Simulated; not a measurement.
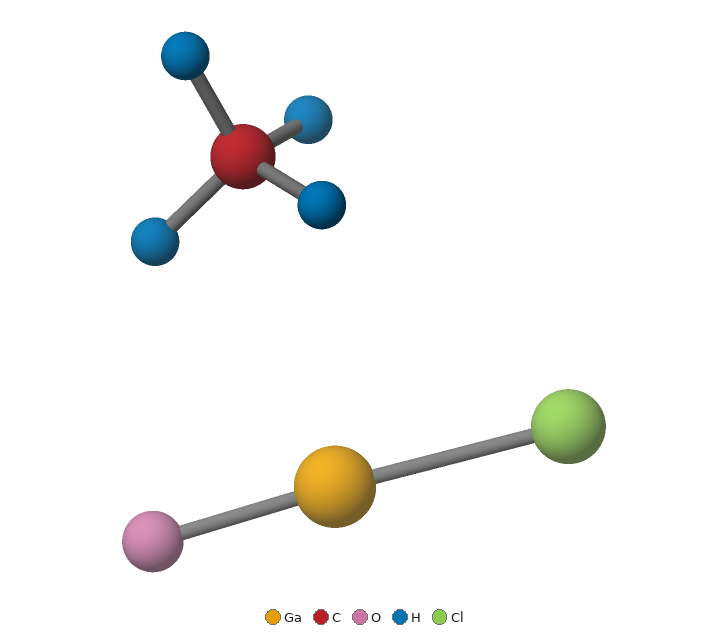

Simulated data, not a measurement (program: the program).

Rendered structure (ball-and-stick style).

What does the picture show?

Formula CH₄ClGaO. Judged by distances it falls into 2 fragments: GaClO, CH4. This geometry has Cs symmetry. Coordination: 1 Ga linear; 1 C tetrahedral.

The PBE0-D4/def2-TZVP run behind this (8 atoms in its input) needed 28 s (wall time) on 4 threads (processor not recorded). The program was a development build.
